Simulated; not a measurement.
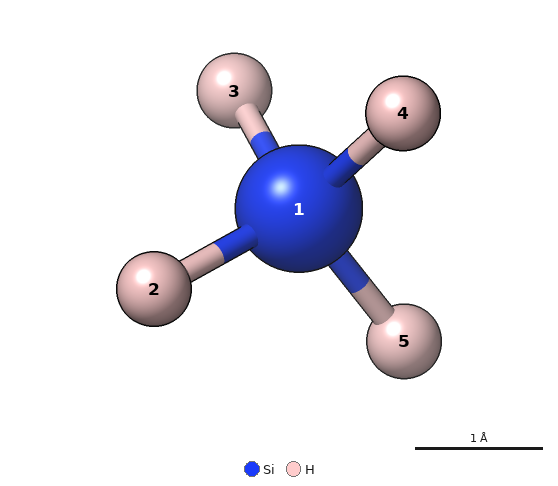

Numbered structure. Computed geometry: PBE0-D4/def2-TZVP optimisation.

List the bonds and their lengths.

```csv
bond,length (Å)
Si1–H2,1.485
Si1–H3,1.485
Si1–H4,1.485
Si1–H5,1.485
```

Timing: the PBE0-D4/def2-TZVP relaxation behind this (5 atoms in its input) took 2.1 s on 4 threads of Intel Xeon at 2.5 GHz. The host was shared, and the program was a development build.
